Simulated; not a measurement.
## The 2H-WSe2 monolayer under a gate

Aim: charge, voltage and capacitance of the 2H-WSe2 monolayer in a field-effect set-up.

Calculated with an electronic-structure code; plane-wave DFT, PBE-D3(BJ), built-in PAW (set soft_1); PAW set soft_1, in the first sound run; inputs show where later runs differ.

### 1. Starting point

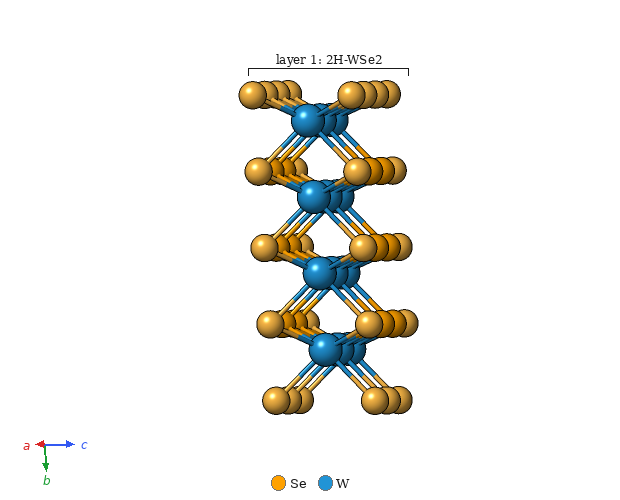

The cell as given, from the side, with the c axis across the page (selenium orange, tungsten blue). 2×3×1 cells are drawn. Some periodic images of atoms are drawn too.

The cell holds 3 atoms: 2 Se and 1 W. Its edges and angles: a = 3.320 Å, b = 3.320 Å, c = 38.440 Å, α = 90.0°, β = 90.0°, γ = 120.0°. Vacuum lies along c.

### 2. Relaxing the slab

The starting cell is a guess, so the in-plane lattice and the atoms are relaxed first, with the slab cut off from its images along the normal.

input.yaml

```yaml
crystal:
  lattice:
    - [3.32, 0.0, 0.0]
    - [-1.66, 2.8752043406, 0.0]
    - [0.0, 0.0, 38.4403479359]
  atoms:
    - { symbol: Se, position: [0.3333333333, 0.6666666667, 0.4513486722] }
    - { symbol: W, position: [0.0, 0.0, 0.5] }
    - { symbol: Se, position: [0.3333333333, 0.6666666667, 0.5486513278] }
  periodic: [true, true, false]
kpoints:
  mp_grid: { grid: [12, 12, 1] }
hamiltonian:
  xc: pbe
  dispersion: d3bj
  pseudopotentials: { kind: paw, paw: { folder: soft_1 } }
scf:
  occupations: { method: fermi_dirac, width: 0.05 }
  convergence: { dr2_threshold: 1.0e-09 }
relax:
  f_tol: 0.004
  max_steps: 90
  cell: {}
output:
  write_potential: true
  write_density: true
  volumetric_format: npy
```

Started as:

```
dft run input.yaml --threads 4 --pin off --max-ram 16384MiB --backend cpu --events-out ev --progress --plain --runs-dir out
```

Numbers of over 12 decimals in the logs are rounded to 6 here.

Log:

```text
Warning: relax.cell: scf.convergence.dr2_threshold = 1e-9 eV is looser than the 1.58900694139e-10 eV advised for a relaxation that steers and ends on the stress (1e-10 eV for each atom of the cell: 3, times the square of relax.cell.stress_2d_tol = 0.05 N/m over 13.7 Å (the atoms' height at the walk's start and 5 Å past either face), 3.639e-2 GPa, over a crystal's default 0.05). What an SCF threshold leaves in a stress goes as its square root, and in the free energy as the threshold itself, and one threshold admits the most on a small cell: [figures from the program's tests cut] Set scf.convergence.dr2_threshold to 1.58900694139e-10 eV or tighter. [rest of the remark cut]
Engine: dft, aarch64-unknown-linux-gnu
Pseudopotentials: kind: paw
Pseudopotential: Se, paw, valence charge 16, recommended cutoff 420 eV (normal), soft_1/Se.paw
Pseudopotential: W, paw, valence charge 14, recommended cutoff 420 eV (normal), soft_1/W.paw
Functional definition: PBE
  parameter kappa = 0.804
  parameter beta = 0.066725
  exchange = pbe_x(kappa = kappa, mu = beta*pi^2/3)
  correlation = pbe_c(beta = beta)
Crystal: 3 atoms, lattice volume = 366.939 Å³
Basis set: ecut = 420 eV, 7293 PW (Γ), exchange–correlation on 48×48×540 points (8 copies of the dense FFT grid, shifted against one another)
Bands: 28, of which v1, the nominal top of the filled ones, is band 23 counted from 1 (22 counted from 0)
Symmetry: 12 space group operations
Space group: P-6m2 (ITA 187), of the structure as read, at distance tolerance 7.2e-5 Å
k-points: 19 of 144 (time reversal used)
Non-local potential: Se, projectors of the file, l = 0: 2, l = 1: 2, l = 2: 3, l = 3: 1
Non-local potential: W, projectors of the file, l = 0: 3, l = 1: 2, l = 2: 2, l = 3: 1
PAW form: soft (Blöchl's): semilocal exchange-correlation on the pseudo side does not see the compensation charge
PAW one-centre angular grid: Se, 590 points (default); XC on 64 Gauss nodes
PAW one-centre angular grid: W, 590 points (default); XC on 64 Gauss nodes
Initial density: superposition of atomic densities (neutral atoms: chi_scale 0, normalization atom)
Initial wavefunctions: pseudopotential atomic-orbital guess
Functional: x = pbe(κ = 0.804, μ = 0.219515), c = pbe(β = 0.066725)
iter 1 solved again at ethr=2.35e-3 eV; its pass at ethr=3.10e-3 eV (dr2=1.08e0 eV) is discarded
SCF iter   1: F=—  HF=-21326.514927 eV  |F-HF|=—  |Δ(HF+E_count)|=         —  Δρ=1.43e-2  dr2=1.07e0  ethr=2.35e-3  ⟨swp⟩=1.8  Hψ=4374  notcnv=0
preconditioner: auto → Resta (q_TF=auto, 1.930 Å⁻¹)  ε∞=2.0  [insulator: Δε(μ)=1.203 eV  Ē_g=8.206 eV  σ=0.050 eV  W_gap=1.00  n_scr=22 (ndim 8)  ℏωp=8.2 eV  f_vac=0.797  D(μ)=0.00/eV (n_scr^D=0)  ε∞_Penn≈2.0  vacuum switching on, ρ_ref=4.9e-3 e/Å³]
SCF iter   2: F=—  HF=-21326.226059 eV  |F-HF|=—  |Δ(HF+E_count)|=   2.89e-1  Δρ=5.87e-3  dr2=1.44e-1  ethr=2.33e-3  ⟨swp⟩=3.5  Hψ=1002  notcnv=0
SCF iter   3: F=—  HF=-21326.234145 eV  |F-HF|=—  |Δ(HF+E_count)|=   8.09e-3  Δρ=5.00e-3  dr2=3.18e-1  ethr=3.13e-4  ⟨swp⟩=4.6  Hψ=1147  notcnv=0  defer=1
SCF iter   4: F=—  HF=-21326.200192 eV  |F-HF|=—  |Δ(HF+E_count)|=   3.40e-2  Δρ=1.77e-3  dr2=1.84e-2  ethr=3.13e-4  ⟨swp⟩=3.4  Hψ=957  notcnv=0  defer=6
SCF iter   5: F=—  HF=-21326.198632 eV  |F-HF|=—  |Δ(HF+E_count)|=   1.56e-3  Δρ=3.97e-4  dr2=4.23e-4  ethr=3.99e-5  ⟨swp⟩=2.5  Hψ=877  notcnv=0  defer=7
SCF iter   6: F=—  HF=-21326.198794 eV  |F-HF|=—  |Δ(HF+E_count)|=   1.62e-4  Δρ=1.39e-4  dr2=3.62e-5  ethr=9.20e-7  ⟨swp⟩=3.1  Hψ=1132  notcnv=0  defer=7
SCF iter   7: F=—  HF=-21326.198808 eV  |F-HF|=—  |Δ(HF+E_count)|=   1.37e-5  Δρ=2.21e-5  dr2=2.54e-6  ethr=7.88e-8  ⟨swp⟩=4.1  Hψ=1243  notcnv=0  defer=7
SCF iter   8: F=—  HF=-21326.198745 eV  |F-HF|=—  |Δ(HF+E_count)|=   6.33e-5  Δρ=5.40e-6  dr2=1.16e-7  ethr=5.52e-9  ⟨swp⟩=2.5  Hψ=710  notcnv=0  defer=7
SCF iter   9: F=—  HF=-21326.198745 eV  |F-HF|=—  |Δ(HF+E_count)|=   1.18e-7  Δρ=7.84e-7  dr2=1.78e-9  ethr=2.53e-10  ⟨swp⟩=3.1  Hψ=984  notcnv=0  defer=7
SCF iter  10: F=-21326.198745 eV  HF=-21326.198745 eV  |F-HF|=5.35e-10  |Δ(HF+E_count)|=   4.19e-9  Δρ=1.37e-7  dr2=5.61e-11  ethr=2.17e-12  ⟨swp⟩=12.8  Hψ=4049  notcnv=0
SCF 1 converged in 10 iterations: F = -21326.198745 eV  dr2 = 5.61e-11
  greatest PAW one-centre occupation: 1.000 electrons in one spin orbital (limit 2), on the Se atom at site 0 (counted from 0), in its partial waves of l = 2
relax step   1: F+E_penalty+E_count = -21326.19874469 eV  Δ(F+E_penalty+E_count) = +0.000e0 eV  max|allowed force component| = 2.619e0 eV/Å  Δτ_max = 0.0000 Å  P = -6.564 N/m  Ω = 366.939 Å³  fix = [c, alpha, beta]  reactions: c -0.000 N/m  (10 SCF iters, accepted)
Crystal: 3 atoms, lattice volume = 363.291 Å³
Basis set: ecut = 420 eV, 7245 PW (Γ), exchange–correlation on 48×48×540 points (8 copies of the dense FFT grid, shifted against one another)
Initial density: handed on by an earlier stage of this run
Initial wavefunctions: those handed on with the density
iter 1 solved again at ethr=6.64e-4 eV; its pass at ethr=3.10e-3 eV (dr2=3.05e-1 eV) is discarded
SCF iter   1: F=—  HF=-21326.825421 eV  |F-HF|=—  |Δ(HF+E_count)|=         —  Δρ=6.71e-3  dr2=3.08e-1  ethr=6.64e-4  ⟨swp⟩=1.9  Hψ=3531  notcnv=0
preconditioner: auto → Resta (q_TF=auto, 1.933 Å⁻¹)  ε∞=1.9  [insulator: Δε(μ)=1.485 eV  Ē_g=8.713 eV  σ=0.050 eV  W_gap=1.00  n_scr=22 (ndim 8)  ℏωp=8.3 eV  f_vac=0.814  D(μ)=0.00/eV (n_scr^D=0)  ε∞_Penn≈1.9  vacuum switching on, ρ_ref=5.5e-3 e/Å³]
SCF iter   2: F=—  HF=-21326.825066 eV  |F-HF|=—  |Δ(HF+E_count)|=   3.55e-4  Δρ=5.25e-3  dr2=3.47e-1  ethr=6.64e-4  ⟨swp⟩=3.9  Hψ=1060  notcnv=0
SCF iter   3: F=—  HF=-21326.777166 eV  |F-HF|=—  |Δ(HF+E_count)|=   4.79e-2  Δρ=2.14e-3  dr2=1.46e-2  ethr=6.64e-4  ⟨swp⟩=3.5  Hψ=995  notcnv=0  defer=5
SCF iter   4: F=—  HF=-21326.774480 eV  |F-HF|=—  |Δ(HF+E_count)|=   2.69e-3  Δρ=4.92e-4  dr2=4.05e-4  ethr=3.18e-5  ⟨swp⟩=3.5  Hψ=1016  notcnv=0  defer=6
SCF iter   5: F=—  HF=-21326.774555 eV  |F-HF|=—  |Δ(HF+E_count)|=   7.53e-5  Δρ=1.36e-4  dr2=4.70e-5  ethr=8.80e-7  ⟨swp⟩=3.7  Hψ=1058  notcnv=0  defer=6
SCF iter   6: F=—  HF=-21326.774560 eV  |F-HF|=—  |Δ(HF+E_count)|=   5.23e-6  Δρ=2.71e-5  dr2=5.77e-6  ethr=1.02e-7  ⟨swp⟩=3.6  Hψ=1005  notcnv=0  defer=6
SCF iter   7: F=—  HF=-21326.774563 eV  |F-HF|=—  |Δ(HF+E_count)|=   2.75e-6  Δρ=6.34e-6  dr2=2.07e-7  ethr=1.25e-8  ⟨swp⟩=3.0  Hψ=816  notcnv=0  defer=6
SCF iter   8: F=—  HF=-21326.774492 eV  |F-HF|=—  |Δ(HF+E_count)|=   7.05e-5  Δρ=1.64e-6  dr2=1.39e-8  ethr=4.50e-10  ⟨swp⟩=3.7  Hψ=1209  notcnv=0  defer=6
SCF iter   9: F=-21326.774492 eV  HF=-21326.774492 eV  |F-HF|=2.15e-9  |Δ(HF+E_count)|=   1.52e-8  Δρ=4.27e-7  dr2=5.63e-10  ethr=2.17e-12  ⟨swp⟩=11.6  Hψ=4754  notcnv=0
SCF 2 converged in 9 iterations: F = -21326.774492 eV  dr2 = 5.63e-10
  greatest PAW one-centre occupation: 1.000 electrons in one spin orbital (limit 2), on the Se atom at site 2 (counted from 0), in its partial waves of l = 2
relax step   2: F+E_penalty+E_count = -21326.77449236 eV  Δ(F+E_penalty+E_count) = -5.757e-1 eV  max|allowed force component| = 8.031e-2 eV/Å  Δτ_max = 0.1968 Å  P = -0.634 N/m  Ω = 363.291 Å³  energy of the carried Pulay correction = +1.097e-4 eV  fix = [c, alpha, beta]  reactions: c -0.000 N/m  (9 SCF iters, accepted)
Crystal: 3 atoms, lattice volume = 362.915 Å³
Basis set: ecut = 420 eV, 7233 PW (Γ), exchange–correlation on 48×48×540 points (8 copies of the dense FFT grid, shifted against one another)
iter 1 solved again at ethr=1.06e-7 eV; its pass at ethr=3.10e-3 eV (dr2=4.89e-5 eV) is discarded
SCF iter   1: F=—  HF=-21326.775366 eV  |F-HF|=—  |Δ(HF+E_count)|=         —  Δρ=1.13e-4  dr2=4.56e-5  ethr=1.06e-7  ⟨swp⟩=4.5  Hψ=3528  notcnv=0
preconditioner: auto → Resta (q_TF=auto, 1.934 Å⁻¹)  ε∞=1.9  [insulator: Δε(μ)=1.607 eV  Ē_g=8.779 eV  σ=0.050 eV  W_gap=1.00  n_scr=22 (ndim 8)  ℏωp=8.3 eV  f_vac=0.811  D(μ)=0.00/eV (n_scr^D=0)  ε∞_Penn≈1.9  vacuum switching on, ρ_ref=5.6e-3 e/Å³]
SCF iter   2: F=—  HF=-21326.775365 eV  |F-HF|=—  |Δ(HF+E_count)|=   4.61e-7  Δρ=5.47e-5  dr2=2.43e-5  ethr=9.91e-8  ⟨swp⟩=2.8  Hψ=797  notcnv=0
SCF iter   3: F=—  HF=-21326.775362 eV  |F-HF|=—  |Δ(HF+E_count)|=   3.16e-6  Δρ=4.19e-5  dr2=1.25e-5  ethr=5.28e-8  ⟨swp⟩=2.9  Hψ=825  notcnv=0
SCF iter   4: F=—  HF=-21326.775363 eV  |F-HF|=—  |Δ(HF+E_count)|=   9.79e-7  Δρ=1.29e-5  dr2=4.41e-7  ethr=2.72e-8  ⟨swp⟩=2.7  Hψ=709  notcnv=0
SCF iter   5: F=—  HF=-21326.775295 eV  |F-HF|=—  |Δ(HF+E_count)|=   6.77e-5  Δρ=2.63e-6  dr2=2.48e-8  ethr=9.60e-10  ⟨swp⟩=3.7  Hψ=1121  notcnv=0
SCF iter   6: F=-21326.775295 eV  HF=-21326.775295 eV  |F-HF|=4.09e-9  |Δ(HF+E_count)|=   1.81e-8  Δρ=3.33e-7  dr2=5.90e-10  ethr=2.17e-12  ⟨swp⟩=10.8  Hψ=4664  notcnv=0
SCF 3 converged in 6 iterations: F = -21326.775295 eV  dr2 = 5.90e-10
relax step   3: F+E_penalty+E_count = -21326.77529548 eV  Δ(F+E_penalty+E_count) = -8.031e-4 eV  max|allowed force component| = 2.765e-2 eV/Å  Δτ_max = 0.0037 Å  P = -0.669 N/m  Ω = 362.915 Å³  energy of the carried Pulay correction = +1.211e-4 eV  fix = [c, alpha, beta]  reactions: c -0.000 N/m  (6 SCF iters, accepted)
[...]
relax step   4: F+E_penalty+E_count = -21326.77758704 eV  Δ(F+E_penalty+E_count) = -2.292e-3 eV  max|allowed force component| = 3.087e-3 eV/Å  Δτ_max = 0.0078 Å  P = +0.042 N/m  Ω = 359.145 Å³  energy of the carried Pulay correction = +2.357e-4 eV  fix = [c, alpha, beta]  reactions: c +0.000 N/m  (7 SCF iters, accepted)
Initial wavefunctions: pseudopotential atomic-orbital guess (no wavefunctions were taken with the density)
iter 1 solved again at ethr=3.35e-7 eV; its pass at ethr=3.10e-3 eV (dr2=1.54e-4 eV) is discarded
SCF iter   1: F=—  HF=-21326.777344 eV  |F-HF|=—  |Δ(HF+E_count)|=         —  Δρ=1.49e-5  dr2=1.31e-7  ethr=3.35e-7  ⟨swp⟩=6.7  Hψ=5960  notcnv=0
eigensolver tolerance schedule: the retry pair's looser diagonalisation over-reported the residual by 1171.56 of it (diagonalisation noise at 0.15 of the residual, at the tolerance the schedule requests for it); recorded, not acted on — ethr = c·dr2/N_el stays at c = 1.0e-1
preconditioner: auto → Resta (q_TF=auto, 1.937 Å⁻¹)  ε∞=1.9  [insulator: Δε(μ)=1.652 eV  Ē_g=8.810 eV  σ=0.050 eV  W_gap=1.00  n_scr=22 (ndim 8)  ℏωp=8.3 eV  f_vac=0.811  D(μ)=0.00/eV (n_scr^D=0)  ε∞_Penn≈1.9  vacuum switching on, ρ_ref=5.6e-3 e/Å³]
SCF iter   2: F=—  HF=-21326.777286 eV  |F-HF|=—  |Δ(HF+E_count)|=   5.73e-5  Δρ=7.62e-6  dr2=3.53e-8  ethr=2.86e-10  ⟨swp⟩=4.6  Hψ=1346  notcnv=0
SCF iter   3: F=—  HF=-21326.777286 eV  |F-HF|=—  |Δ(HF+E_count)|=   3.45e-8  Δρ=1.64e-6  dr2=2.34e-8  ethr=7.68e-11  ⟨swp⟩=3.1  Hψ=1147  notcnv=0
SCF iter   4: F=—  HF=-21326.777286 eV  |F-HF|=—  |Δ(HF+E_count)|=   2.45e-9  Δρ=7.51e-7  dr2=4.97e-9  ethr=5.08e-11  ⟨swp⟩=3.1  Hψ=828  notcnv=0
SCF iter   5: F=-21326.777286 eV  HF=-21326.777286 eV  |F-HF|=6.18e-11  |Δ(HF+E_count)|=  4.44e-10  Δρ=2.06e-7  dr2=1.97e-10  ethr=2.17e-12  ⟨swp⟩=15.1  Hψ=4610  notcnv=0
SCF 5 converged in 5 iterations: F = -21326.777286 eV  dr2 = 1.97e-10
relax step   5: F+E_penalty+E_count = -21326.77728641 eV  Δ(F+E_penalty+E_count) = +3.006e-4 eV  max|allowed force component| = 3.246e-3 eV/Å  Δτ_max = 0.0000 Å  P = +0.047 N/m  Ω = 359.145 Å³  fix = [c, alpha, beta]  reactions: c +0.000 N/m  stress off target by 4.69e-2 N/m on what of the cell is left free  SCF on the basis re-selected at this cell (its energy is not comparable with the rows above)  (5 SCF iters)
basis re-selected at this cell: Δ(F+E_penalty+E_count) = +3.006e-4 eV, ΔP = +0.005 N/m vs the last step (what re-selecting the basis moved, of the pressure what is left beyond the Pulay correction that the steps carried, after the strain that the cell walked since its last selection, with what the two solves' SCF thresholds leave and, on support functions, any second-order correction that the steps lacked; it is no m [...]
SCF converged after 5 iterations
Free energy (F): -21326.777286 eV
Harris-Foulkes:  -21326.777286 eV  (|F-HF|=6.18e-11)
Internal energy: -21326.777286 eV  (E = F + TS)
E sigma→0 (E₀):  -21326.777286 eV
Fermi energy:    -4.263843 eV
--- Per-component energies (eV) ---
  E_band       = -1655.622819
  E_kinetic    = 644.231717
  E_local      = -167562.834151  (includes V_loc(G=0)·N_el)
  E_nonlocal   = -733.821937
  E_hartree    = 83473.783445
  E_xc         = -438.542008
  E_vxc        = -413.035647  (∫ρ·V_xc dr)
  E_paw        = -12837.527583  (= ΣΔE_a)
  E_vpaw       = -537.727570  (= ΣTr[D̂ρ^β])
  E_aug_tail   = -0.000613  (compensation charges beyond the density's cutoff)
  E_ewald      = 76128.945889
  E_disp       = -1.012045  (pairwise vdW)
  E_smearing   = -0.000000  (= −TS)
  E_closure    = 0.000000  (closes the sum)
  Σ components = -21326.777286   (vs F -21326.777286, Δ=0.00e0)
--- Forces (eV/Å), atoms counted from 1 ---
  atom   1  Se    -0.00000000    -0.00000000    -0.00324606
  atom   2  W      0.00000000     0.00000000     0.00000000
  atom   3  Se    -0.00000000    -0.00000000     0.00324606
  max |Σ_I F_I| component: 1.11e-16 eV/Å
--- 2D stress c σ (N/m, compression-positive) ---
        0.046867      -0.000000      -0.000000
       -0.000000       0.046867      -0.000000
       -0.000000      -0.000000       0.000000
  P = ½ c Tr σ = 0.0469 N/m
--- Band table (eV; the first three rows and the last of 19) ---
  k-point 0: bands = [... 19 lower, -7.3225, -6.2216, -6.2216, -5.4851, -2.0618, -2.0618, -1.9107, -1.9107, ... 1 higher]
  k-point 1: bands = [... 19 lower, -7.2503, -6.4009, -6.2102, -5.5087, -2.3740, -2.3055, -2.0469, -1.8812, ... 1 higher]
  k-point 2: bands = [... 19 lower, -6.9671, -6.8199, -6.3940, -5.6650, -2.9773, -2.5009, -2.3525, -1.4796, ... 1 higher]
  k-point 18: bands = [... 19 lower, -8.8010, -8.3910, -7.4622, -5.0555, -3.3791, -2.2804, -1.5265, -0.0500, ... 1 higher]
  the weakly bound empty levels are not read free of the cell's end (no_gap_told)
--- Relaxed structure (4 steps of the walk, 4 accepted, 1 SCFs on fresh bases) ---
  F+E_penalty+E_count = -21326.77728641 eV   max|allowed force component| = 3.246e-3 eV/Å   (the final SCF, on the basis selected at the relaxed cell)
  cell:  # Å, volume = 359.1447 Å³
    - [3.284549, -1.9679098169143933e-18, 0]
    - [-1.642275, 2.844503, 0]
    - [0, 0, 38.4403479359]
  atoms:
    - { symbol: Se, position: [0.333333, 0.666667, 0.456171] }
    - { symbol: W, position: [0, -2.8783559898885975e-17, 0.500000] }
    - { symbol: Se, position: [0.333333, 0.666667, 0.543829] }
```

Wall time 24 s (4 threads of Arm Neoverse V1, shared host); peak memory 0.71 GiB.

Step by step:

| step | energy less that of the first step (eV) | largest force component (eV/Å) | volume (Å³) |
| --- | --- | --- | --- |
| 1 | 0.0000 | 2.6190 | 366.94 |
| 2 | -0.5757 | 0.0803 | 363.29 |
| 3 | -0.5765 | 0.0277 | 362.92 |
| 4 | -0.5788 | 0.0031 | 359.14 |
| 5* | -0.5785 | 0.0032 | 359.14 |

Relaxation steps marked * repeat the geometry before them on a plane-wave basis chosen anew for their cell, so energy and pressure can jump there.

Forces are held to the 12 operations that the run works with; a distortion that breaks them can't arise in this run.

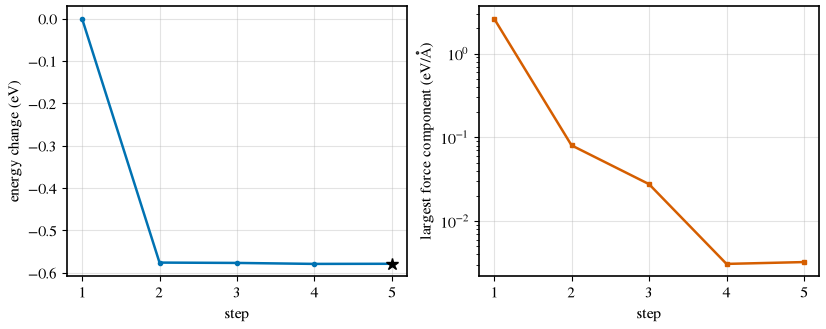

Energy and largest force along the relaxation. Stars mark steps on a basis chosen anew.

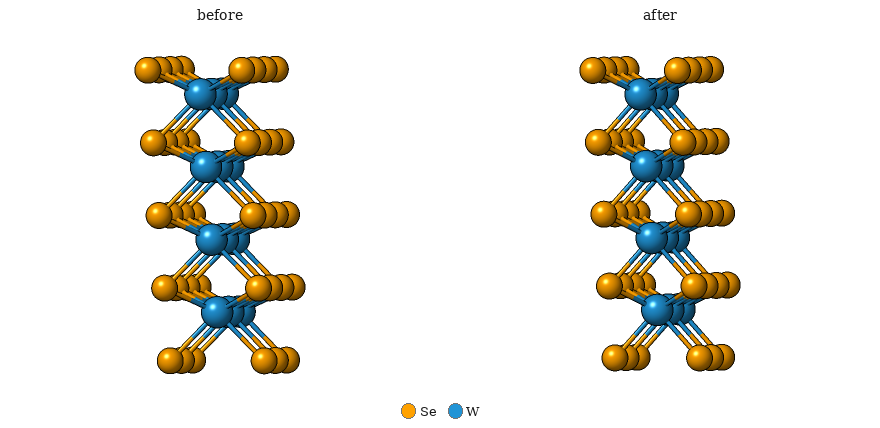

Before and after, at one scale.

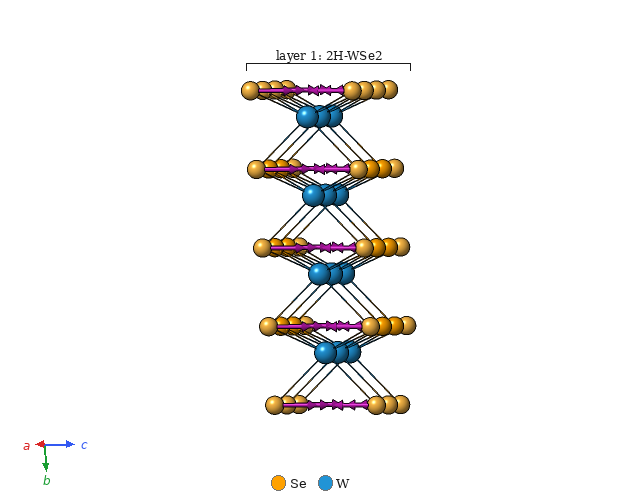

Displacements in the relaxation, exaggerated, measured against the changing cell; the longest in the cell stands for 0.19 Å. 2×3×1 cells are drawn. Some periodic images of atoms are drawn too.

| cell as run | before | after | change |
| --- | --- | --- | --- |
| a (Å) | 3.320 | 3.285 | -1.1 % |
| b (Å) | 3.320 | 3.285 | -1.1 % |

The atoms that moved most (Å, along periodic axes as changes of fractional coordinates times the final cell, across vacuum about the mean position):

| atom | dx | dy | dz | length |
| --- | --- | --- | --- | --- |
| Se1 | 0.000 | 0.000 | 0.185 | 0.185 |
| Se3 | 0.000 | 0.000 | -0.185 | 0.185 |

Final coordinates:

```xyz
3
Lattice="3.2845 0.0000 0.0000 -1.6423 2.8445 0.0000 0.0000 0.0000 38.4403" Properties=species:S:1:pos:R:3
Se    0.0000    1.8963   17.5354
W     0.0000    0.0000   19.2202
Se    0.0000    1.8963   20.9050
```

The lattice constant a goes from 3.320 to 3.285 Å.

(Part 1 of 3 ends here.)

[Logs are printed without paths, hosts, clocks, repeated set-up lines and the standing remarks that a program may print on its own settings, such as how far it seeks lower states.]

[Hosts, paths, dates, database ids (printed as entryN), source tags and the programs' standing remarks are cut or masked in the printed files.]

[Maps of the electrostatic potential energy from the program leave out the sawtooth potential of an applied field or a dipole correction, so their vacuum need not be flat; planar profiles and work functions include it.]
